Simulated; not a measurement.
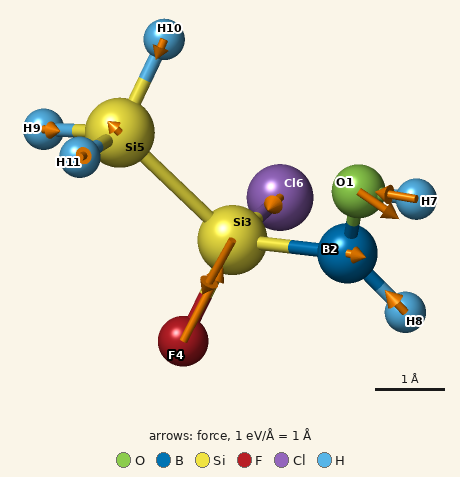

Starting geometry of BSi$_{2}$H$_{5}$OClF with the computed forces as orange arrows. The picture is a ball-and-stick view, seen from a free direction.

The start comes from PBE-D4/def2-SVP.

Method: RKS PBE0-D4/def2-TZVP.

Input file:
```yaml
crystal:
  periodic: [false, false, false]
  atoms:
    - {symbol: O, position_ang: [-2.128190, -0.262982, -0.681820]}
    - {symbol: B, position_ang: [-1.677301, -0.308976, 0.596954]}
    - {symbol: Si, position_ang: [0.310654, -0.001607, 0.874240]}
    - {symbol: F, position_ang: [0.918302, -1.135914, 1.905326]}
    - {symbol: Si, position_ang: [1.710925, 0.134534, -1.013241]}
    - {symbol: Cl, position_ang: [0.445240, 1.855869, 1.844601]}
    - {symbol: H, position_ang: [-3.095797, -0.376144, -0.753266]}
    - {symbol: H, position_ang: [-2.443259, -0.487489, 1.533056]}
    - {symbol: H, position_ang: [3.121073, 0.452334, -0.596534]}
    - {symbol: H, position_ang: [1.200482, 1.233528, -1.905954]}
    - {symbol: H, position_ang: [1.703372, -1.160051, -1.782662]}
basis:
  gaussian: {orbitals: def2-TZVP}
hamiltonian: {xc: pbe0, dispersion: d4}
relax: {f_tol: 0.005, max_steps: 150}
```

Run as
```bash
dft run in.yaml --threads 4 --pin off --events-out ev --progress --plain --max-ram 10444MiB
```

Is this structure relaxed? If not, where do the atoms go?

Answer. It isn't relaxed: the largest force vector, on F4, is 1.27 eV/Å. The final displacements have little in common with the starting forces (cosine between the two patterns 0.23). The largest move after the best rigid fit is that of H8, 0.19 Å. Largest moves by element: H 0.19 Å, O 0.11 Å, F 0.08 Å, Cl 0.04 Å, B 0.03 Å, Si 0.02 Å. Some distances before and after: Si3–F4 1.649 → 1.606 Å, Si3–Cl6 2.100 → 2.068 Å, B2–H8 1.223 → 1.203 Å, Si5–H10 1.505 → 1.486 Å. After 13 accepted moves (14 points after the start) the energy has fallen by 1.41 kcal/mol. The largest force component goes from 0.88 to 0.0048 eV/Å. The line search rejected the trial step at point 11 of the run, counted from 0.

The PBE0-D4/def2-TZVP relaxation behind this (11 atoms in its input) took 77 s of wall time on 4 threads of Arm Neoverse V2. The host was shared, so the time is rough. The program was a development build.
